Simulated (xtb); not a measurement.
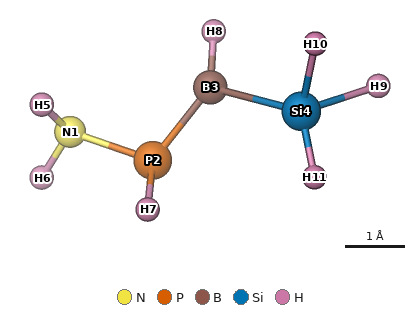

Figure 1. The input geometry (ball-and-stick view, seen at a tilt; atoms are numbered from 1 in the order of the input). Bond lengths as drawn: B–H 1.05 Å, B–P 1.62 Å, B–Si 2.13 Å, H–N 1.04 Å, H–P 1.35 Å, H–Si 1.18 to 1.70 Å and N–P 1.61 Å.

## Geometry relaxation of BSiPNH₇ (part 1 of 3)

- system: BSiPNH₇
- method: GFN1-xTB (xtb 6.7.1)

The atoms were displaced at random from an optimised geometry.

### Output
```
* xtb version 6.7.1
   ID    Z sym.   atoms
    1    7 N      1
    2   15 P      2
    3    5 B      3
    4   14 Si     4
    5    1 H      5-11

           -------------------------------------------------
          |                Calculation Setup                |
           -------------------------------------------------

          program call               : xtb struc.xyz --gfn 1 -o sloppy
          coordinate file            : struc.xyz
          omp threads                :                     1

           -------------------------------------------------
          |                 G F N 1 - x T B                 |
           -------------------------------------------------

      * Hamiltonian:
        H0-scaling (s, p, d)           1.850000    2.250000    2.000000
        zeta-weighting                 0.000000
      * Dispersion:
        s8                             2.400000
        a1                             0.630000
        a2                             5.000000
        s9                             0.000000
      * Repulsion:
        kExp                           1.500000
        rExp                           1.000000
      * Coulomb:
        alpha                          2.000000
        third order                    atomic
        anisotropic                    false
      * Halogen bond correction:
        rad-scale                      1.300000
        damping                        0.440000

          ...................................................
          :                      SETUP                      :
          :.................................................:
          :  # basis functions                  42          :
          :  # atomic orbitals                  40          :
          :  # shells                           24          :
          :  # electrons                        24          :
          :  # halogen bonds                     0          :
          :  max. iterations                   250          :
          :  Hamiltonian                  GFN1-xTB          :
          :  restarted?                      false          :
          :  GBSA solvation                  false          :
          :  PC potential                    false          :
          :  electronic temp.          300.0000000     K    :
          :  accuracy                    1.0000000          :
          :  -> integral cutoff          0.2500000E+02      :
          :  -> integral neglect         0.1000000E-07      :
          :  -> SCF convergence          0.1000000E-05 Eh   :
          :  -> wf. convergence          0.2000000E-04 e    :
          :  Broyden damping             0.4000000          :
          :  net charge                          0          :
          :  unpaired electrons                  0          :
          ...................................................

 iter      E             dE          RMSdq      gap      omega  full diag
   1    -12.8929616 -0.128930E+02  0.659E+00    2.86       0.0  T
   2    -12.9038686 -0.109069E-01  0.372E+00    2.88       1.0  T
   3    -12.5486265  0.355242E+00  0.400E+00    2.78       1.0  T
   4    -12.9424857 -0.393859E+00  0.403E-01    2.86       1.0  T
   5    -12.9434807 -0.994962E-03  0.829E-02    2.88       1.0  T
   6    -12.9434963 -0.156068E-04  0.425E-02    2.88       1.0  T
   7    -12.9435355 -0.392442E-04  0.117E-02    2.88       2.6  T
   8    -12.9435359 -0.346851E-06  0.382E-03    2.89       7.9  T
   9    -12.9435360 -0.114660E-06  0.127E-03    2.89      23.8  T
  10    -12.9435360 -0.325124E-08  0.173E-04    2.89     174.7  T
  11    -12.9435360 -0.128363E-09  0.541E-05    2.89     557.4  T

   *** convergence criteria satisfied after 11 iterations ***

         #    Occupation            Energy/Eh            Energy/eV
      -------------------------------------------------------------
         1        2.0000           -0.8035209             -21.8649
       ...           ...                  ...                  ...
         6        2.0000           -0.5379958             -14.6396
         7        2.0000           -0.4822922             -13.1238
         8        2.0000           -0.4710870             -12.8189
         9        2.0000           -0.4451048             -12.1119
        10        2.0000           -0.4344441             -11.8218
        11        2.0000           -0.4082459             -11.1089
        12        2.0000           -0.3834021             -10.4329 (HOMO)
        13                         -0.2773765              -7.5478 (LUMO)
        14                         -0.2137213              -5.8157
        15                         -0.1816061              -4.9418
        16                         -0.1656946              -4.5088
        17                         -0.1367720              -3.7218
       ...                                ...                  ...
        40                          3.0276349              82.3861
      -------------------------------------------------------------
                  HL-Gap            0.1060257 Eh            2.8851 eV
             Fermi-level           -0.3303893 Eh           -8.9904 eV

 SCC (total)                   0 d,  0 h,  0 min,  0.010 sec
 SCC setup                      ...        0 min,  0.000 sec (  0.819%)
 Dispersion                     ...        0 min,  0.000 sec (  0.362%)
 classical contributions        ...        0 min,  0.000 sec (  0.184%)
 integral evaluation            ...        0 min,  0.002 sec ( 24.817%)
 iterations                     ...        0 min,  0.003 sec ( 28.242%)
 molecular gradient             ...        0 min,  0.004 sec ( 44.075%)
 printout                       ...        0 min,  0.000 sec (  1.415%)

         :::::::::::::::::::::::::::::::::::::::::::::::::::::
         ::                     SUMMARY                     ::
         :::::::::::::::::::::::::::::::::::::::::::::::::::::
         :: total energy             -12.702201198356 Eh    ::
         :: gradient norm              0.435096356684 Eh/a0 ::
         :: HOMO-LUMO gap              2.885105436611 eV    ::
         ::.................................................::
         :: SCC energy               -12.943535997926 Eh    ::
         :: -> electrostatic           0.019648724005 Eh    ::
         :: repulsion energy           0.245214141239 Eh    ::
         :: dispersion energy         -0.003879341669 Eh    ::
         :: halogen bond corr.         0.000000000000 Eh    ::
         :: add. restraining           0.000000000000 Eh    ::
         :: total charge               0.000000000000 e     ::
         :::::::::::::::::::::::::::::::::::::::::::::::::::::

      -----------------------------------------------------------
     |                   =====================                   |
     |                        A N C O P T                        |
     |                   =====================                   |
     |               Approximate Normal Coordinate               |
     |                Rational Function Optimizer                |
      -----------------------------------------------------------
      -----------------------------------------------------------
     |                   =====================                   |
     |                        A N C O P T                        |
     |                   =====================                   |
     |               Approximate Normal Coordinate               |
     |                Rational Function Optimizer                |
      -----------------------------------------------------------

          ...................................................
          :                      SETUP                      :
          :.................................................:
          :   optimization level            sloppy          :
          :   max. optcycles                   200          :
          :   ANC micro-cycles                  20          :
          :   degrees of freedom                27          :
          :.................................................:
          :   RF solver                   davidson          :
          :   write xtbopt.log                true          :
          :   linear?                        false          :
          :   energy convergence         0.1000000E-03 Eh   :
          :   grad. convergence          0.6000000E-02 Eh/α :
          :   maxmium RF displ.          1.0000000          :
          :   Hlow (freq-cutoff)         0.1000000E-01      :
          :   Hmax (freq-cutoff)         5.0000000          :
          :   S6 in model hess.         20.0000000          :
          ...................................................

generating ANC from exact Hessian ...
Using Lindh-Hessian (1995)
 Shifting diagonal of input Hessian by    9.5772977966915949E-003
 Lowest  eigenvalues of input Hessian
    0.000000    0.000000    0.000000    0.000000    0.000000    0.000000
    0.010000    0.010389    0.011857    0.012955    0.015952    0.025435
    0.028272    0.034179    0.044521    0.053080    0.059248    0.076856
 Highest eigenvalues
    0.883136    0.911619    1.343151    1.525860    1.671083    2.038421

........................................................................
.............................. CYCLE    1 ..............................
........................................................................

 iter      E             dE          RMSdq      gap      omega  full diag
   1    -12.9435360 -0.129435E+02  0.772E-06    2.89       0.0  T
   2    -12.9435360 -0.181188E-12  0.290E-06    2.89   10408.8  T
   3    -12.9435360  0.229150E-12  0.424E-06    2.89    7103.7  T
     SCC iter.                  ...        0 min,  0.001 sec
     gradient                   ...        0 min,  0.004 sec
 * total energy  :   -12.7022012 Eh     change       -0.1470646E-10 Eh
   gradient norm :     0.4350955 Eh/α   predicted     0.0000000E+00 (-100.00%)
   displ. norm   :     0.4243366 α      lambda       -0.1507749E+00
   maximum displ.:     0.2179998 α      in ANC's #16, #25, #23, ...

........................................................................
.............................. CYCLE    2 ..............................
........................................................................

 iter      E             dE          RMSdq      gap      omega  full diag
   1    -12.9598695 -0.129599E+02  0.450E-01    2.71       0.0  T
   2    -12.9602157 -0.346278E-03  0.196E-01    2.68       1.0  T
   3    -12.9595938  0.621955E-03  0.222E-01    2.71       1.0  T
   4    -12.9606528 -0.105905E-02  0.459E-02    2.69       1.0  T
   5    -12.9606655 -0.126865E-04  0.114E-02    2.70       2.6  T
   6    -12.9606659 -0.335476E-06  0.851E-04    2.70      35.4  T
   7    -12.9606659 -0.216935E-08  0.261E-04    2.70     115.6  T
   8    -12.9606659 -0.101194E-08  0.649E-05    2.70     464.7  T
   9    -12.9606659 -0.408011E-10  0.242E-05    2.70    1244.1  T
     SCC iter.                  ...        0 min,  0.002 sec
     gradient                   ...        0 min,  0.004 sec
 * total energy  :   -12.8007991 Eh     change       -0.9859793E-01 Eh
   gradient norm :     0.1461847 Eh/α   predicted    -0.8896183E-01 (  -9.77%)
   displ. norm   :     0.3928437 α      lambda       -0.4148619E-01
   maximum displ.:     0.2091933 α      in ANC's #16, #18, #23, ...

........................................................................
.............................. CYCLE    3 ..............................
........................................................................

 iter      E             dE          RMSdq      gap      omega  full diag
   1    -12.9638948 -0.129639E+02  0.419E-01    2.55       0.0  T
   2    -12.9644472 -0.552405E-03  0.197E-01    2.50       1.0  T
   3    -12.9640171  0.430020E-03  0.175E-01    2.54       1.0  T
   4    -12.9646641 -0.646931E-03  0.690E-02    2.51       1.0  T
   5    -12.9647272 -0.631185E-04  0.104E-02    2.52       2.9  T
   6    -12.9647276 -0.370504E-06  0.734E-04    2.52      41.1  T
   7    -12.9647276 -0.534785E-08  0.229E-04    2.52     131.8  T
   8    -12.9647276  0.165734E-10  0.134E-04    2.52     225.8  T
   9    -12.9647276 -0.162819E-09  0.385E-05    2.52     783.7  T
     SCC iter.                  ...        0 min,  0.002 sec
     gradient                   ...        0 min,  0.004 sec
 * total energy  :   -12.8260166 Eh     change       -0.2521752E-01 Eh
   gradient norm :     0.0559731 Eh/α   predicted    -0.2394430E-01 (  -5.05%)
   displ. norm   :     0.3676178 α      lambda       -0.1282484E-01
   maximum displ.:     0.2017862 α      in ANC's #3, #10, #18, ...

........................................................................
.............................. CYCLE    4 ..............................
........................................................................

 iter      E             dE          RMSdq      gap      omega  full diag
   1    -12.9506281 -0.129506E+02  0.335E-01    2.36       0.0  T
   2    -12.9510015 -0.373383E-03  0.147E-01    2.33       1.0  T
   3    -12.9508765  0.124948E-03  0.960E-02    2.35       1.0  T
   4    -12.9509520 -0.755034E-04  0.705E-02    2.33       1.0  T
   5    -12.9510485 -0.965337E-04  0.686E-03    2.34       4.4  T
   6    -12.9510488 -0.237921E-06  0.157E-03    2.34      19.2  T
   7    -12.9510488 -0.941700E-08  0.312E-04    2.34      96.8  T
   8    -12.9510488 -0.778295E-09  0.430E-05    2.34     700.7  T
   9    -12.9510488 -0.154525E-10  0.228E-05    2.34    1322.8  T
     SCC iter.                  ...        0 min,  0.002 sec
     gradient                   ...        0 min,  0.004 sec
 * total energy  :   -12.8320266 Eh     change       -0.6009989E-02 Eh
   gradient norm :     0.0295546 Eh/α   predicted    -0.7279013E-02 (  21.12%)
   displ. norm   :     0.2576852 α      lambda       -0.3199573E-02
   maximum displ.:     0.1234897 α      in ANC's #8, #10, #2, ...
```

Cost: the xtb run behind this (11 atoms in its input) needed 0.13 s on one thread of Intel Xeon Platinum 8375C (Ice Lake). Command: `xtb struc.xyz --gfn 1 -o sloppy > out.txt 2> xtb.err`. The host was shared with other jobs, which can slow a run.
